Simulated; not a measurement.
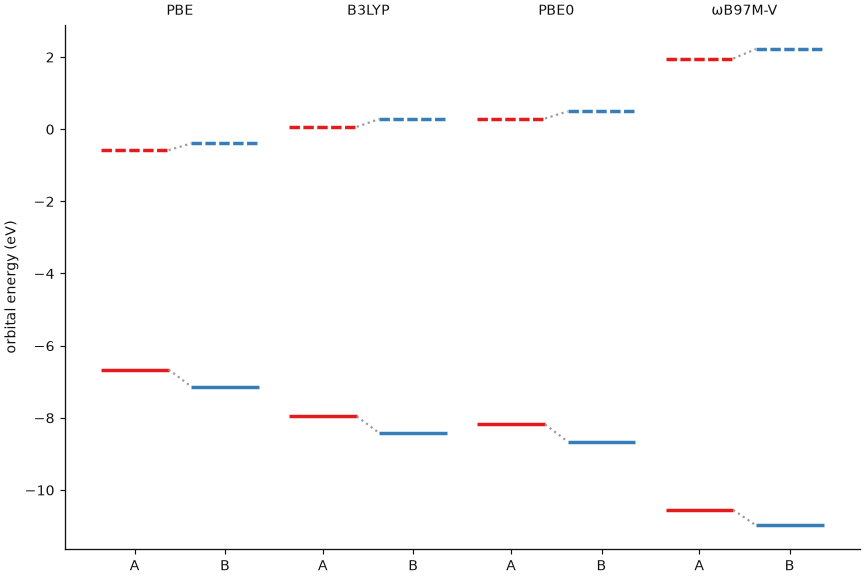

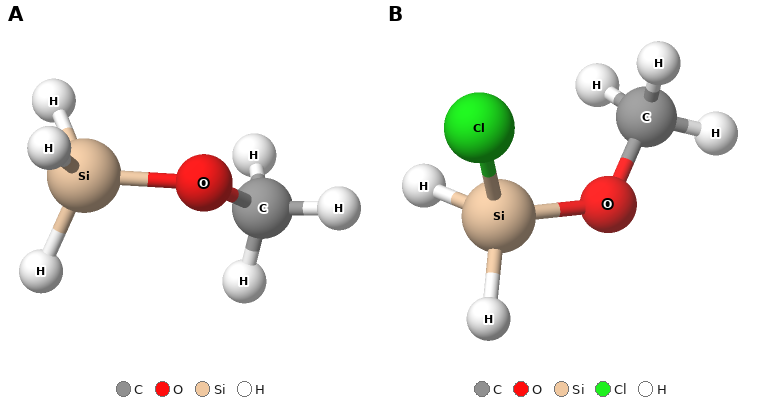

One change: A, CH₆OSi (SMILES CO[SiH3]), becomes B, CH₅ClOSi (SMILES CO[SiH2]Cl). H on Si is replaced by Cl. HOMO (solid) and LUMO (dashed) computed in def2-TZVPP at PBE0-D4/def2-TZVP geometries, both minima by their frequencies, gas phase. Empty levels above zero depend strongly on the basis.

### What does the change do to HOMO and LUMO?

PBE: the HOMO falls by 0.47 eV, the LUMO rises by 0.19 eV, and the separation goes from 6.08 to 6.74 eV. B3LYP: the HOMO falls by 0.46 eV, the LUMO rises by 0.22 eV, and the separation goes from 8.03 to 8.71 eV. PBE0: the HOMO falls by 0.47 eV, the LUMO rises by 0.20 eV, and the separation goes from 8.48 to 9.15 eV. ωB97M-V: the HOMO falls by 0.42 eV, the LUMO rises by 0.26 eV, and the separation goes from 12.51 to 13.20 eV.

### Do the functionals agree on the effect?

They agree on the direction for both levels; the HOMO shift lies between −0.47 and −0.42 eV and the LUMO shift between 0.19 and 0.26 eV, while the separations themselves differ by up to 6.5 eV between functionals.

Known limits of this run: one conformer of each flexible molecule.
